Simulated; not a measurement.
**Geometry relaxation of BH$_{2}$**

System: BH$_{2}$, multiplicity 2.
Method: r2SCAN/def2-SVP, UKS.

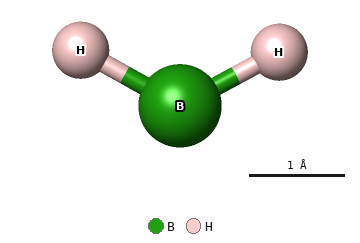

The input geometry (ball-and-stick view, seen at a tilt). Bond lengths as drawn: B–H 1.20 Å.

**Key numbers**

- outcome: converged
- total energy: −25.886250 hartree
- basis functions: 24
- largest force: 0.005 eV/Å
- ⟨S²⟩: 0.752
- SCF solution under orbital rotations: stable
- dipole moment: 0.47 D
- hardware: 1 thread of Arm Neoverse V1, 24 GiB of memory available, shared host
- wall time: 3.6 s
- peak memory: 0.095 GiB

**Input**
```yaml
crystal:
  periodic: [false, false, false]
  atoms:
    - {symbol: B, position_ang: [-0.114400, 1.570600, 0.019700]}
    - {symbol: H, position_ang: [0.389000, 2.200100, -0.866100]}
    - {symbol: H, position_ang: [-0.706400, 2.097000, 0.918000]}
basis:
  gaussian: {orbitals: def2-SVP}
magnetization: {spin_polarized: true, initial_magnetization: 1}
hamiltonian: {xc: {name: r2SCAN}}
relax: {}
```

Launch command:
```bash
dft run in.yaml --threads 1 --pin off --max-ram 3480MiB --events-out events.jsonl --progress --plain --runs-dir runs
```

**Output**
```
The last accepted step is kept in runs//last_step.txt (removed where the run ends without a failure and the disk answers)
Functional definition: r2SCAN
  name "r2SCAN"
  parameter k0 = 0.174
  parameter k1 = 0.065
  parameter a1 = 4.9479
  exchange = r2scan_x(k0 = k0, k1 = k1, a1 = a1)
  correlation = r2scan_c
270 factors; their error is unknown
mean field evaluation 1: about -703.9843 eV, gradient 6.8e0 eV
mean field evaluation 2: about -704.3215 eV, gradient 2.9e0 eV
mean field evaluation 4: about -704.3909 eV, gradient 1.2e-1 eV
mean field evaluation 8: about -704.3821 eV, gradient 8.3e-3 eV
mean field evaluation 16: about -703.4898 eV, gradient 5.1e0 eV
mean field -704.38207375 eV, -25.8855637631 hartree, gradient 2.4e-5 eV, S^2 0.752139; 1 other end points of the search recorded, 0 dependent functions left out
the calculation of the forces begins
reference -704.38208243 eV, -25.8855640821 hartree; 4, 3 occupied and 20, 21 virtual orbitals, 270 factors
relax step   1: F+E_penalty+E_count = -704.38207375 eV  Δ(F+E_penalty+E_count) = +0.000e0 eV  max|allowed force component| = 2.665e-1 eV/Å  Δτ_max = 0.0000 Å  (34 SCF iters, accepted)
these checks for a lower state are left out or cut short: starts, cluster_reference, orbital_swaps, neighbouring_geometries, increment
270 factors; their error is unknown
mean field -704.40026243 eV, -25.8862321845 hartree, gradient 2.6e-5 eV, S^2 0.752355; 0 other end points of the search recorded, 0 dependent functions left out
the calculation of the forces begins
reference -704.40027111 eV, -25.8862325037 hartree; 4, 3 occupied and 20, 21 virtual orbitals, 270 factors
relax step   2: F+E_penalty+E_count = -704.40026243 eV  Δ(F+E_penalty+E_count) = -1.819e-2 eV  max|allowed force component| = 9.269e-2 eV/Å  Δτ_max = 0.0388 Å  (30 SCF iters, accepted)
these checks for a lower state are left out or cut short: starts, cluster_reference, orbital_swaps, neighbouring_geometries, increment
270 factors; their error is unknown
mean field evaluation 32: about -704.4007 eV, gradient 2.4e-5 eV
mean field -704.40071890 eV, -25.8862489595 hartree, gradient 2.4e-5 eV, S^2 0.752404; 0 other end points of the search recorded, 0 dependent functions left out
the calculation of the forces begins
reference -704.40072759 eV, -25.8862492788 hartree; 4, 3 occupied and 20, 21 virtual orbitals, 270 factors
relax step   3: F+E_penalty+E_count = -704.40071890 eV  Δ(F+E_penalty+E_count) = -4.565e-4 eV  max|allowed force component| = 2.147e-2 eV/Å  Δτ_max = 0.0066 Å  (27 SCF iters, accepted)
these checks for a lower state are left out or cut short: starts, cluster_reference, orbital_swaps, neighbouring_geometries, increment
270 factors; their error is unknown
mean field -704.40073673 eV, -25.8862496147 hartree, gradient 1.8e-5 eV, S^2 0.752410; 0 other end points of the search recorded, 0 dependent functions left out
the calculation of the forces begins
reference -704.40074541 eV, -25.8862499340 hartree; 4, 3 occupied and 20, 21 virtual orbitals, 270 factors
relax step   4: F+E_penalty+E_count = -704.40073673 eV  Δ(F+E_penalty+E_count) = -1.783e-5 eV  max|allowed force component| = 4.239e-3 eV/Å  Δτ_max = 0.0010 Å  (26 SCF iters, accepted)
```

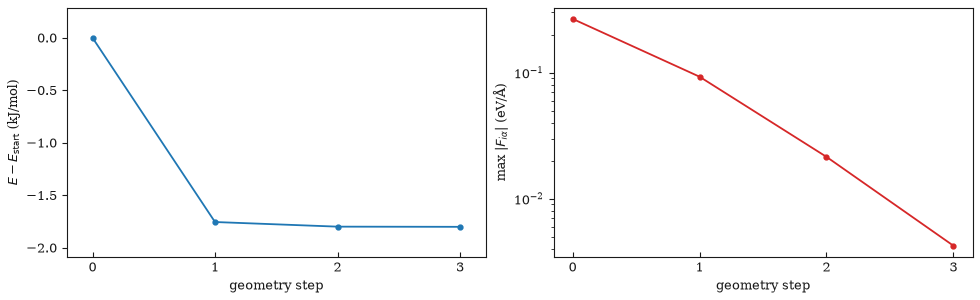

Progress of the relaxation, step by step (the first geometry is step 0 here and step 1 in the log).

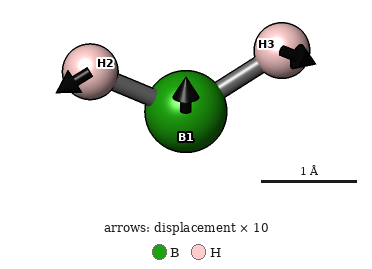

The starting structure with the displacements as black arrows, magnified 10 times (ball-and-stick view, seen at a tilt). The two geometries are laid on each other by the best rigid fit. The energy falls by 1.80 kJ/mol in 3 geometry steps. Largest force component: 0.27 eV/Å at the start, 0.0042 eV/Å at the end. The largest moves after the best rigid fit, 0.043 Å, are those of H2 and H3. Largest moves by element: H 0.043 Å, B 0.041 Å. Among the contacts that change: B1–H2 1.198 → 1.204 Å. Among the angles that change: H2–B1–H3 122.1° → 129.0°. (Atoms are counted from 1 in the order of the input.)

```
270 factors; their error is unknown
mean field -704.40073673 eV, -25.8862496147 hartree, gradient 1.8e-5 eV, S^2 0.752410; 2 other end points of the search recorded, 0 dependent functions left out
the calculation of the forces begins
reference -704.40074541 eV, -25.8862499340 hartree; 4, 3 occupied and 20, 21 virtual orbitals, 270 factors
Total energy: -704.40074541 eV, -25.8862499340 hartree
Atom 0 at    -0.117531     1.611290     0.020160 Å, force     0.000240    -0.003130    -0.000034 eV/Å
Atom 1 at     0.410489     2.181636    -0.898781 Å, force     0.002473     0.001809    -0.004206 eV/Å
Atom 2 at    -0.724758     2.074773     0.950221 Å, force    -0.002712     0.001321     0.004239 eV/Å
Dipole moment:    -0.007413     0.096753     0.001041 e Å
```

**Trajectory as extended XYZ (Å, eV, eV/Å), 4 frames, from step=1 to step=4**
```
3
Properties=species:S:1:pos:R:3:forces:R:3 step=1 energy=-704.38207
B    -0.1144    1.5706    0.0197   -0.0179   0.2225   0.0038
H     0.3890    2.2001   -0.8661    0.1714  -0.0955  -0.2665
H    -0.7064    2.0970    0.9180   -0.1534  -0.1270   0.2627
3
Properties=species:S:1:pos:R:3:forces:R:3 step=2 energy=-704.40026
B    -0.1169    1.6037    0.0201   -0.0073   0.0927   0.0013
H     0.4086    2.1853   -0.8961   -0.0049  -0.0471   0.0133
H    -0.7234    2.0787    0.9476    0.0122  -0.0456  -0.0146
3
Properties=species:S:1:pos:R:3:forces:R:3 step=3 energy=-704.40072
B    -0.1175    1.6103    0.0201   -0.0017   0.0215   0.0003
H     0.4107    2.1822   -0.8991   -0.0068  -0.0114   0.0123
H    -0.7250    2.0753    0.9506    0.0085  -0.0100  -0.0126
3
Properties=species:S:1:pos:R:3:forces:R:3 step=4 energy=-704.40074
B    -0.1175    1.6113    0.0202    0.0002  -0.0031   0.0000
H     0.4105    2.1816   -0.8988    0.0025   0.0018  -0.0042
H    -0.7248    2.0748    0.9502   -0.0027   0.0013   0.0042
```
